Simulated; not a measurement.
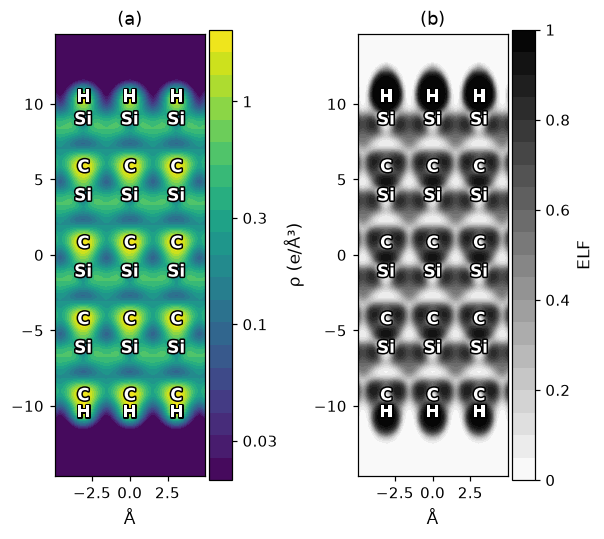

Figure 1: Si4HC4 (slab). (a) valence pseudo-density; (b) ELF on the (010) plane of the calculation cell, a cut from vacuum to vacuum.

Not relaxed (largest force 0.6 eV/Å).

All numbers below come from an electronic-structure code, DFT HSE06, scalar-relativistic, plane waves, PAW.

The density is the valence pseudo-density of a PAW calculation; it isn't the true density close to the nuclei.

```yaml
crystal:
  lattice:
    - [3.08100, 0.00000, 0.00000]
    - [-1.54050, 2.66822, 0.00000]
    - [0.00000, 0.00000, 34.86906]
  atoms:
    - { symbol: H, position: [0.00000, 0.00000, 0.20075] }
    - { symbol: C, position: [0.00000, 0.00000, 0.23230] }
    - { symbol: Si, position: [0.33333, 0.66667, 0.25037] }
    - { symbol: C, position: [0.33333, 0.66667, 0.30460] }
    - { symbol: Si, position: [0.00000, 0.00000, 0.32268] }
    - { symbol: C, position: [0.00000, 0.00000, 0.37691] }
    - { symbol: Si, position: [0.66667, 0.33333, 0.39499] }
    - { symbol: C, position: [0.66667, 0.33333, 0.44922] }
    - { symbol: Si, position: [0.00000, 0.00000, 0.46729] }
    - { symbol: C, position: [0.00000, 0.00000, 0.52152] }
    - { symbol: Si, position: [0.33333, 0.66667, 0.53960] }
    - { symbol: C, position: [0.33333, 0.66667, 0.59383] }
    - { symbol: Si, position: [0.00000, 0.00000, 0.61191] }
    - { symbol: C, position: [0.00000, 0.00000, 0.66613] }
    - { symbol: Si, position: [0.66667, 0.33333, 0.68421] }
    - { symbol: C, position: [0.66667, 0.33333, 0.73844] }
    - { symbol: Si, position: [0.00000, 0.00000, 0.75652] }
    - { symbol: H, position: [0.00000, 0.00000, 0.79925] }
```

Q: Describe what can be read from this map.

A: The section cuts through H, C and Si sites. Atoms just off the plane (Si, 0.9 Å away and C, 0.9 Å away) can leave unmarked features too. C–H (1.10 Å): ρ at the midpoint is about 1.8 e/Å³; the ELF climbs to about 1 towards the hydrogen, as it does in any bond to H: an ordinary covalent bond to hydrogen. Si–H (1.49 Å): ρ is about 0.76 e/Å³ halfway; the ELF peaks at about 1 between the atoms: an ordinary covalent bond to hydrogen. Si–C (1.89 Å): the density is about 0.89 e/Å³ at the midpoint; the ELF peaks at about 0.95 between the atoms, as expected for a covalent bond. The density dies away to nearly zero in the vacuum.

Q: Does the calculation give a band gap?

A: It is gapped, with a Kohn–Sham gap of 3.2 eV on the k-point mesh, an upper bound to the gap of this method.

The HSE06 single point behind this (18 atoms in its input) took 1.9 min of wall time on 4 threads of Arm Neoverse V2, with a peak memory of 6.4 GiB. The command was `dft run input.yaml --threads 4 --pin off --max-ram 16384MiB --backend cpu --events-out ev --progress --plain --runs-dir out`. The host was shared with other jobs. The program was a development build.
